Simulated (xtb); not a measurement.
# Energy and gradient calculation, with input and output: C2H7FO2Si (charge +1)

C2H7FO2Si, charge +1, multiplicity 2, computed with GFN0-xTB (xtb 6.7.1).

The geometry is that of the parent species in another charge or spin state. The geometry comes from this level: PBE0-D4/def2-TZVP.

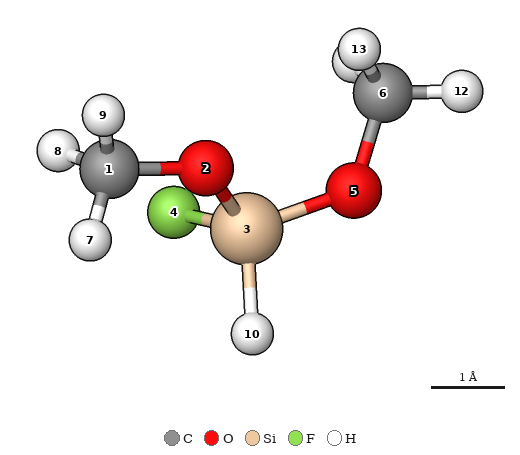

**Figure 1.** The input geometry (ball-and-stick view, seen at a tilt; atoms are numbered from 1 in the order of the input). Bond lengths as drawn: C–H 1.09 to 1.10 Å, C–O 1.41 Å, F–Si 1.60 Å, H–Si 1.47 Å and O–Si 1.61 to 1.62 Å.

Input file (struc.xyz)
```
13

C      0.29880    -2.15030     0.69850
O      0.48840    -0.77810     0.42880
Si     0.20360    -0.03800    -0.98760
F     -1.24460    -0.48890    -1.48750
O      0.27670     1.55720    -0.76650
C     -0.35830     2.29650     0.25710
H      1.00220    -2.76670     0.12880
H     -0.72120    -2.46580     0.45980
H      0.47800    -2.31540     1.76180
H      1.15900    -0.39430    -2.04730
H     -1.43880     2.34040     0.09280
H      0.04100     3.31110     0.23670
H     -0.16440     1.85760     1.23950
```

Command:
```bash
xtb struc.xyz -c 1 -u 1 --json --gfn0 --grad > out.txt
```

Log
```
* xtb version 6.7.1
   ID    Z sym.   atoms
    1    6 C      1, 6
    2    8 O      2, 5
    3   14 Si     3
    4    9 F      4
    5    1 H      7-13

           -------------------------------------------------
          |                Calculation Setup                |
           -------------------------------------------------

          program call               : xtb struc.xyz -c 1 -u 1 --json --gfn0 --grad
          coordinate file            : struc.xyz
          omp threads                :                     1

########################################################################
[WARNING] Please study the warnings concerning your input carefully
-1- prog_main_parseArguments: The use of '--gfn0' is discouraged, please use '--gfn 0' next time
########################################################################

           -------------------------------------------------
          |                 G F N 0 - x T B                 |
           -------------------------------------------------

      * Hamiltonian:
        H0-scaling (s, p, d)           2.000000    2.486800    2.270000
        zeta-weighting                 1.000000
      * Dispersion:
        s8                             2.850000
        a1                             0.800000
        a2                             4.600000
        s9                             0.000000
      * Repulsion:
        kExp                           1.500000
        rExp                           1.000000
      * Coulomb:
        alpha                          0.000000
        third order                    atomic
        anisotropic                    false
      * Polar bond correction:
        rad-shift                      0.053700
        strength                      -0.012900
        en-exp                         3.484700
        en-scale                       0.509700

          ...................................................
          :                      SETUP                      :
          :.................................................:
          :  # basis functions                  44          :
          :  # atomic orbitals                  43          :
          :  # shells                           27          :
          :  # electrons                        37          :
          :  electronic temp.          300.0000000     K    :
          :  accuracy                    1.0000000          :
          :  -> integral cutoff          0.2500000E+02      :
          :  -> integral neglect         0.1000000E-07      :
          ...................................................
  Checking positiv definite overlap ...  done.

         #    Occupation            Energy/Eh            Energy/eV
      -------------------------------------------------------------
         1        2.0000           -0.8226076             -22.3843
       ...           ...                  ...                  ...
        13        2.0000           -0.4578951             -12.4600
        14        2.0000           -0.4486834             -12.2093
        15        2.0000           -0.4460658             -12.1381
        16        2.0000           -0.4343562             -11.8194
        17        2.0000           -0.4321634             -11.7598
        18        1.7434           -0.4233478             -11.5199
        19        1.2567           -0.4213271             -11.4649 (HOMO)
        20                         -0.1851282              -5.0376 (LUMO)
        21                         -0.1816340              -4.9425
        22                         -0.1743660              -4.7447
        23                         -0.1469154              -3.9978
        24                         -0.1413466              -3.8462
       ...                                ...                  ...
        43                          0.8269468              22.5024
      -------------------------------------------------------------
                  HL-Gap            0.2361989 Eh            6.4273 eV
             Fermi-level            0.0000000 Eh            0.0000 eV

 EHT (total)                   0 d,  0 h,  0 min,  0.004 sec
 EHT setup                      ...        0 min,  0.000 sec (  3.539%)
 Coordination number            ...        0 min,  0.000 sec (  0.864%)
 EEQ model density              ...        0 min,  0.000 sec (  1.162%)
 D4 Dispersion                  ...        0 min,  0.000 sec (  4.182%)
 Integral evaluation            ...        0 min,  0.001 sec ( 26.087%)
 Cholesky factorization         ...        0 min,  0.000 sec (  1.449%)
 Zeroth order Hamiltonian       ...        0 min,  0.001 sec ( 14.274%)
 Gradient calculation           ...        0 min,  0.002 sec ( 42.896%)

         :::::::::::::::::::::::::::::::::::::::::::::::::::::
         ::                     SUMMARY                     ::
         :::::::::::::::::::::::::::::::::::::::::::::::::::::
         :: total energy             -18.589043639997 Eh    ::
         :: gradient norm              0.045294281644 Eh/a0 ::
         :: HOMO-LUMO gap              6.427297947802 eV    ::
         ::.................................................::
         :: H0 energy                -19.987326655367 Eh    ::
         :: repulsion energy           0.188707966853 Eh    ::
         :: electrostat energy         1.237644248381 Eh    ::
         :: -> Gsolv                   0.000000000000 Eh    ::
         ::    -> Gsasa                0.000000000000 Eh    ::
         ::    -> Gshift               0.000000000000 Eh    ::
         :: dispersion energy         -0.002900288289 Eh    ::
         :: short-range corr.         -0.025168911576 Eh    ::
         :: add. restraining           0.000000000000 Eh    ::
         :: total charge               1.000000000000 e     ::
         :::::::::::::::::::::::::::::::::::::::::::::::::::::

           -------------------------------------------------
          |                Property Printout                |
           -------------------------------------------------

    * Orbital Energies and Occupations

         #    Occupation            Energy/Eh            Energy/eV
      -------------------------------------------------------------
         1        2.0000           -0.8226076             -22.3843
       ...           ...                  ...                  ...
         7        2.0000           -0.5423704             -14.7586
         8        2.0000           -0.5414474             -14.7335
         9        2.0000           -0.5407090             -14.7134
        10        2.0000           -0.5325891             -14.4925
        11        2.0000           -0.5146996             -14.0057
        12        2.0000           -0.4968578             -13.5202
        13        2.0000           -0.4578951             -12.4600
        14        2.0000           -0.4486834             -12.2093
        15        2.0000           -0.4460658             -12.1381
        16        2.0000           -0.4343562             -11.8194
        17        2.0000           -0.4321634             -11.7598
        18        1.7434           -0.4233478             -11.5199
        19        1.2567           -0.4213271             -11.4649 (HOMO)
        20                         -0.1851282              -5.0376 (LUMO)
        21                         -0.1816340              -4.9425
        22                         -0.1743660              -4.7447
        23                         -0.1469154              -3.9978
        24                         -0.1413466              -3.8462
        25                         -0.0998046              -2.7158
        26                         -0.0986779              -2.6852
        27                         -0.0935699              -2.5462
        28                         -0.0917890              -2.4977
        29                         -0.0873843              -2.3778
        30                         -0.0485967              -1.3224
       ...                                ...                  ...
        43                          0.8269468              22.5024
      -------------------------------------------------------------
                  HL-Gap            0.2361989 Eh            6.4273 eV
             Fermi-level            0.0000000 Eh            0.0000 eV

     #   Z          covCN         q      C6AA      α(0)
     1   6          3.692    -0.063    24.465     7.159
     2   8          1.620    -0.392    20.557     6.132
     3  14          3.301     0.800   144.778    23.590
     4   9          0.705    -0.221    11.519     3.911
     5   8          1.620    -0.352    19.814     6.020
     6   6          3.692    -0.055    24.311     7.136
     7   1          0.924     0.190     1.151     1.678
     8   1          0.924     0.195     1.125     1.659
     9   1          0.924     0.221     1.000     1.564
    10   1          0.916     0.062     2.177     2.308
    11   1          0.924     0.200     1.097     1.638
    12   1          0.924     0.225     0.982     1.550
    13   1          0.924     0.192     1.139     1.669

 Mol. C6AA /au·bohr⁶  :       1719.156336
 Mol. C8AA /au·bohr⁸  :      54194.629746
 Mol. α(0) /au        :         66.012536

Wiberg/Mayer (AO) data.
largest (>0.10) Wiberg bond orders for each atom

 ---------------------------------------------------------------------------
     #   Z sym  total        # sym  WBO       # sym  WBO       # sym  WBO
 ---------------------------------------------------------------------------
     1   6      3.930 --     2      1.011     9      0.977     8      0.957
                             7      0.950
     2   8      2.262 --     3      1.051     1      1.011
     3  14      4.089 --     5      1.062     2      1.051     4      1.013
                            10      0.885
     4   9      1.080 --     3      1.013
     5   8      2.273 --     3      1.062     6      1.009
     6   6      3.930 --     5      1.009    12      0.976    13      0.961
                            11      0.946
     7   1      0.974 --     1      0.950
     8   1      0.975 --     1      0.957
     9   1      1.003 --     1      0.977
    10   1      0.927 --     3      0.885
    11   1      0.972 --     6      0.946
    12   1      1.003 --     6      0.976
    13   1      0.980 --     6      0.961
 ---------------------------------------------------------------------------

Topologies differ in total number of bonds
Writing topology from bond orders to xtbtopo.mol

 dipole moment from electron density (au)
     X       Y       Z
   0.6207   0.4629   0.2092  total (Debye):    2.039

           -------------------------------------------------
          | TOTAL ENERGY              -18.589043639997 Eh   |
          | GRADIENT NORM               0.045294281644 Eh/α |
          | HOMO-LUMO GAP               6.427297947802 eV   |
           -------------------------------------------------

------------------------------------------------------------------------
------------------------------------------------------------------------
 total:
 *  cpu-time:     0 d,  0 h,  0 min,  0.016 sec
 * ratio c/w:     1.000 speedup
 SCF:
 *  cpu-time:     0 d,  0 h,  0 min,  0.004 sec
 * ratio c/w:     1.000 speedup
```

Standard error
```
normal termination of xtb
```

Key numbers

| quantity | value |
| --- | --- |
| outcome | converged |
| electrons treated | 37 |
| total energy | −18.589044 hartree |
| dispersion energy | −0.002900 hartree |
| basis functions | 44 |
| largest force | 1.407 eV/Å |
| hardware | 1 thread of Arm Neoverse N1, 90 GiB of memory available, shared host |
| peak memory | 0.072 GiB |
